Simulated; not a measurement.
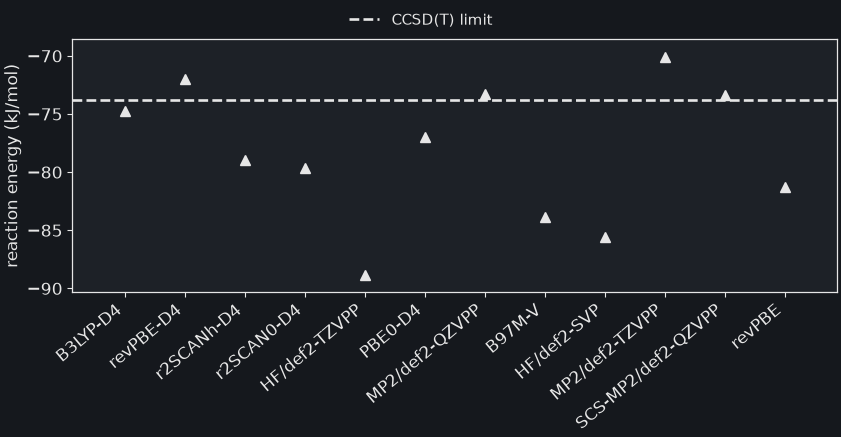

Electronic reaction energy of CH₄Cl₃NZr (C[NH][Zr]([Cl])([Cl])[Cl]) + HCl (Cl) → ZrCl₄ ([Cl][Zr]([Cl])([Cl])[Cl]) + CH₅N (CN) (SMILES in brackets) at several levels (functionals in def2-TZVPP unless a basis is named), isolated molecules at PBE0-D4 triple-zeta geometries, minima by their frequencies, no zero-point or thermal terms. The line is frozen-core CCSD(T) at the basis limit (MP2 extrapolated from triple and quadruple zeta, plus CCSD(T) less MP2 in a smaller set). No dispersion term is added to revPBE. The distance of MP2/def2-QZVPP, HF/def2-SVP, MP2/def2-TZVPP and SCS-MP2/def2-QZVPP to the limit includes basis error. Core potentials past Kr. The limit lies 4.8 kJ/mol from CCSD(T)/def2-TZVPP, so the line itself is uncertain by a part of that.

Question: What range do the values span, the line included?

Answer: From −88.8 kJ/mol (HF/def2-TZVPP) to −70.1 kJ/mol (MP2/def2-TZVPP).

Question: Give the values.

Answer:
```csv
level,kJ/mol,less CCSD(T) limit
B3LYP-D4,−74.8,−1.0
revPBE-D4,−72.0,1.8
r2SCANh-D4,−79.0,−5.2
r2SCAN0-D4,−79.6,−5.8
HF/def2-TZVPP,−88.8,−15.0
PBE0-D4,−77.0,−3.2
MP2/def2-QZVPP,−73.3,0.5
B97M-V,−83.9,−10.0
HF/def2-SVP,−85.5,−11.7
MP2/def2-TZVPP,−70.1,3.7
SCS-MP2/def2-QZVPP,−73.4,0.4
revPBE,−81.3,−7.5
CCSD(T) limit,−73.8,0.0
```

Known limits of this run: outer-core shells are correlated without core-valence functions, which makes the correlated values less sure.
